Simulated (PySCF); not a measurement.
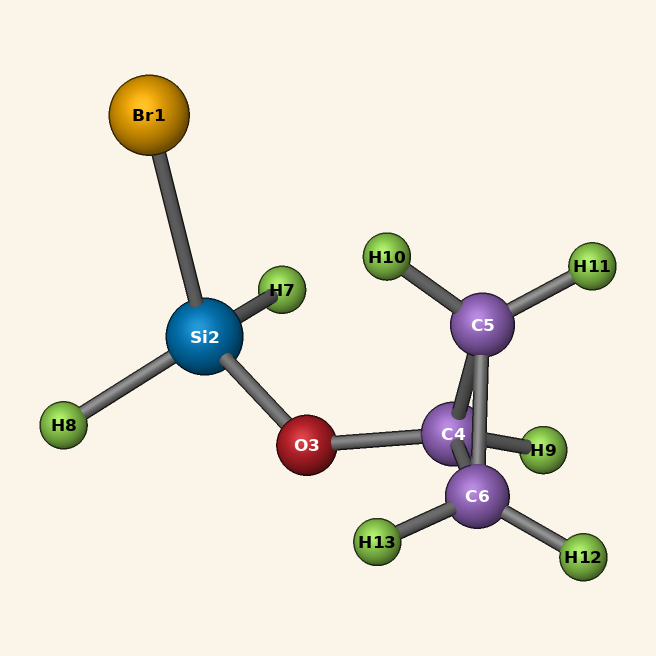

The questions are on isotropic NMR shieldings of the H atoms. Geometry: an end point of a reaction path computed with GFN2-xTB. Properties computed with GIAO PBE0/pcSseg-1 NMR shielding, non-relativistic, gas phase (PySCF 2.14.0).

> Which H atom is the most shielded (lowest chemical shift)?

H11 (31.28 ppm).

> Which H atom is the least shielded (highest chemical shift)?

H7 (25.82 ppm).

> How wide is the range of H shifts?

5.46 ppm.

Give the isotropic NMR shieldings of the H atoms atom by atom.

| atom | σ (ppm) |
| --- | --- |
| H7 | 25.82 |
| H8 | 26.33 |
| H9 | 28.03 |
| H10 | 30.34 |
| H11 | 31.28 |
| H12 | 31.19 |
| H13 | 30.98 |

The PBE0/pcSseg-1 NMR shielding run behind this (13 atoms in its input) took 72 s on one thread of Intel Xeon at 2.5 GHz, with a peak memory of 0.75 GiB. The host was shared with other jobs, which can slow a run.
